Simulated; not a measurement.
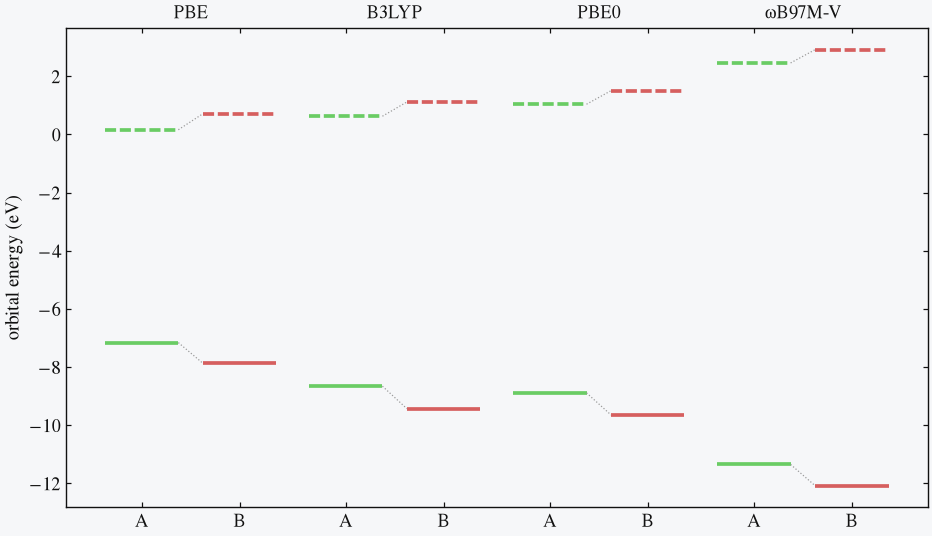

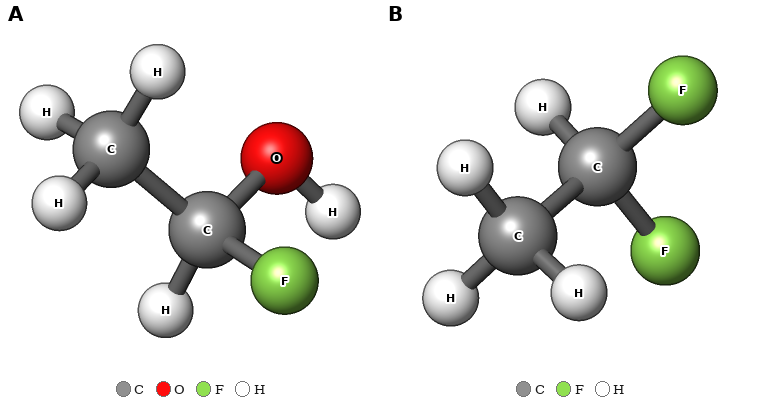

One change: A, C₂H₅FO (SMILES C[C@@H](O)F), becomes B, C₂H₄F₂ (SMILES CC(F)F). OH on C is replaced by F. HOMO (solid) and LUMO (dashed) computed in def2-TZVPP at PBE0-D4/def2-TZVP geometries, both minima by their frequencies, gas phase. Empty levels above zero depend strongly on the basis.

### What does the change do to HOMO and LUMO?

PBE: the HOMO falls by 0.71 eV, the LUMO rises by 0.55 eV, and the separation goes from 7.32 to 8.58 eV. B3LYP: the HOMO falls by 0.77 eV, the LUMO rises by 0.49 eV, and the separation goes from 9.29 to 10.55 eV. PBE0: the HOMO falls by 0.76 eV, the LUMO rises by 0.47 eV, and the separation goes from 9.93 to 11.15 eV. ωB97M-V: the HOMO falls by 0.73 eV, the LUMO rises by 0.46 eV, and the separation goes from 13.81 to 15.00 eV.

### Do the functionals agree on the effect?

They agree on the direction for both levels; the HOMO shift lies between −0.77 and −0.71 eV and the LUMO shift between 0.46 and 0.55 eV, while the separations themselves differ by up to 6.5 eV between functionals.
